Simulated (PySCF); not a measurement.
# C3H5Cl (SMILES C/C=C/Cl): levels of theory compared

Aim: a comparison of 5 runs (HF/def2-SVP, PBE/3-21G, PBE0/def2-SVP, BP86/pcseg-2, PBE/pcseg-2) of C3H5Cl. 

The results are computed with PySCF 2.14.0.

## 1. The system as given

C3H5Cl has 9 atoms, charge 0, and is taken as a singlet. As SMILES, `C/C=C/Cl`. The shape is that of a PBE0-D4/def2-TZVP optimisation.

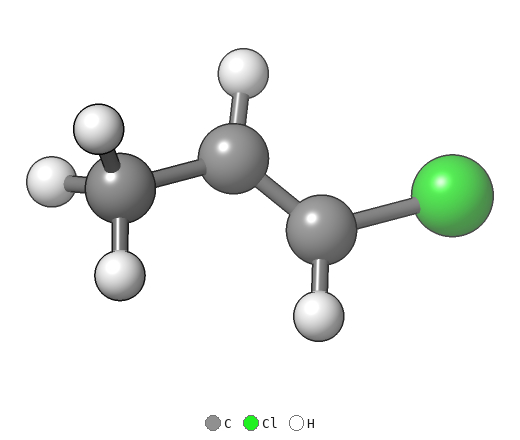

The structure, seen from a chosen angle (carbon grey, chlorine green, hydrogen white).

## 2. Energy and gradient at HF/def2-SVP (run 1)

Contents of job.py:

```python
import pyscf.grad
from pyscf import gto

molecule = gto.M(
    atom='''
C        0.174030       1.081720      -0.481760
C        0.079560      -0.394680      -0.311190
C       -0.271700      -0.974230       0.824660
Cl      -0.380880      -2.682470       1.023190
H       -0.499480       1.426620      -1.272190
H       -0.080490       1.611010       0.438130
H        1.185800       1.376040      -0.776810
H        0.312930      -1.019920      -1.168380
H       -0.519780      -0.424080       1.724330
''',
    verbose=4,
    basis='def2-svp',
    max_memory=1860,
)

mf = molecule.RHF()
mf.conv_tol = 1e-10
mf.kernel()
if not mf.converged:
    mf = mf.newton().run(mf.mo_coeff, mf.mo_occ)

energy = mf.e_tot
print('E = %.10f Eh' % energy)
grad = mf.Gradients().kernel()
mf.analyze()
```

The run is started by

```
$ OMP_NUM_THREADS=1 python job.py
```

The program printed:

```text
PySCF version 2.14.0

[... 93 lines left out ...]
MO #5   energy= -10.5499291146281  occ= 2
[... 15 lines left out ...]
MO #21  energy= 0.159928550242762  occ= 0
[... 15 lines left out ...]
MO #37  energy= 0.799466439361642  occ= 0
[... 15 lines left out ...]
MO #53  energy= 1.30430311723877   occ= 0
[... 15 lines left out ...]
MO #69  energy= 2.20401027643028   occ= 0
[... 15 lines left out ...]
MO #85  energy= 3.55629538975822   occ= 0
[... 97 lines left out ...]
Dipole moment(X, Y, Z, Debye):  0.21971,  1.96685, -0.54721
```

Run time: 6.9 s. Hardware: 1 thread of Arm Neoverse N1, shared host; peak memory 0.17 GiB.

## 3. Energy and gradient at PBE/3-21G (run 2)

Contents of start.xyz:

```xyz
9
C3H5Cl
C      0.174030     1.081720    -0.481760
C      0.079560    -0.394680    -0.311190
C     -0.271700    -0.974230     0.824660
Cl    -0.380880    -2.682470     1.023190
H     -0.499480     1.426620    -1.272190
H     -0.080490     1.611010     0.438130
H      1.185800     1.376040    -0.776810
H      0.312930    -1.019920    -1.168380
H     -0.519780    -0.424080     1.724330
```

Contents of calc.py:

```python
import pyscf.grad
from pyscf import gto, dft

system = gto.M(
    atom='start.xyz',
    basis='3-21g',
    spin=0,
    verbose=4,
    max_memory=1860,
)

calc0 = dft.RKS(system, xc='pbe')
calc0.conv_tol = 1e-10
calc0.grids.level = 5
calc0.kernel()
if not calc0.converged:
    calc0 = calc0.newton().run(calc0.mo_coeff, calc0.mo_occ)

e_final = calc0.e_tot
print(f'total energy: {e_final:.8f} hartree')
grad = calc0.Gradients().kernel()
calc0.analyze()
```

The run is started by

```
$ OMP_NUM_THREADS=1 python calc.py
```

The program printed:

```text
PySCF version 2.14.0

[... 100 lines left out ...]
DFT Exchange-Correlation Energy =      -45.912310706005108
[... 11 lines left out ...]
MO #10  energy= -0.71696455016926  occ= 2
[... 9 lines left out ...]
MO #20  energy= -0.214456683103136 occ= 2
[... 9 lines left out ...]
MO #30  energy= 0.489279184236344  occ= 0
[... 9 lines left out ...]
MO #40  energy= 0.850748712667446  occ= 0
[... 9 lines left out ...]
MO #50  energy= 1.87500079867514   occ= 0
[... 62 lines left out ...]
Dipole moment(X, Y, Z, Debye):  0.23387,  2.02024, -0.58981
```

Wall time 20 s (1 thread of Arm Neoverse N1, shared host); peak memory 0.52 GiB.

Runs 3 to 4 aren't shown in full; the table further down has their settings and results.

## 4. Energy and forces at PBE/pcseg-2 (run 5)

Contents of geometry.xyz:

```xyz
9
C3H5Cl
C      0.174030     1.081720    -0.481760
C      0.079560    -0.394680    -0.311190
C     -0.271700    -0.974230     0.824660
Cl    -0.380880    -2.682470     1.023190
H     -0.499480     1.426620    -1.272190
H     -0.080490     1.611010     0.438130
H      1.185800     1.376040    -0.776810
H      0.312930    -1.019920    -1.168380
H     -0.519780    -0.424080     1.724330
```

Contents of job.py:

```python
from pyscf import gto, dft

mol = gto.M(
    atom='geometry.xyz',
    basis='pcseg-2',
    max_memory=1860,
    spin=0,
    verbose=4,
)

myscf = dft.RKS(mol)
myscf.xc = 'pbe'
myscf.conv_tol = 1e-10
myscf.grids.level = 5
myscf.kernel()
if not myscf.converged:
    myscf = myscf.newton().run(myscf.mo_coeff, myscf.mo_occ)

etot = myscf.e_tot
print('E(%s) = %.9f' % ('PBE', etot))
grad = myscf.nuc_grad_method().kernel()
dip = myscf.dip_moment()
pop, q = myscf.mulliken_pop()
```

The run is started by

```
$ OMP_NUM_THREADS=1 python job.py
```

The program printed:

```text
PySCF version 2.14.0

[... 82 lines left out ...]
converged SCF energy = -577.224945567123
[... 13 lines left out ...]
Dipole moment(X, Y, Z, Debye):  0.20493,  1.77345, -0.51639
[... 204 lines left out ...]
charge of    8H =      0.08418
```

Wall time 3.8 min (1 thread of Arm Neoverse N1, shared host); peak memory 2.9 GiB.

## 5. The series

```
run          level  integration grid  energy (Eh)  dipole moment (D)  HOMO energy (eV)  LUMO energy (eV)  wall time
  1    HF/def2-SVP                 –  -575.759487               2.05             -9.62              4.35      6.9 s
  2      PBE/3-21G                 5  -574.282921               2.12             -5.84             -0.45       20 s
  3  PBE0/def2-SVP                 5  -576.978118               1.81             -7.01              0.32       44 s
  4   BP86/pcseg-2                 5  -577.618498               1.89             -6.09             -1.07      4 min
  5    PBE/pcseg-2                 5  -577.224946               1.86             -5.99             -0.99    3.8 min
```

## 6. What came out

| quantity | value |
| --- | --- |
| run 5: total energy | -577.22495 Eh |
| run 5: dipole moment | 1.86 D |
| run 5: HOMO energy | -5.99 eV |
| run 5: LUMO energy | -0.99 eV |
| run 5: HOMO–LUMO gap | 5.00 eV |
| run 5: largest force on an atom | 0.428 eV/Å |

What this shows: The dipole moment (its size) runs from 1.81 D (PBE0/def2-SVP) to 2.12 D (PBE/3-21G). The two ends differ in method and basis. The HOMO–LUMO gap runs from 5.00 eV (PBE/pcseg-2) to 13.97 eV (HF/def2-SVP). Totals of different functionals can't be ranked against each other. All runs together took 8.9 min, the longest 4 min.
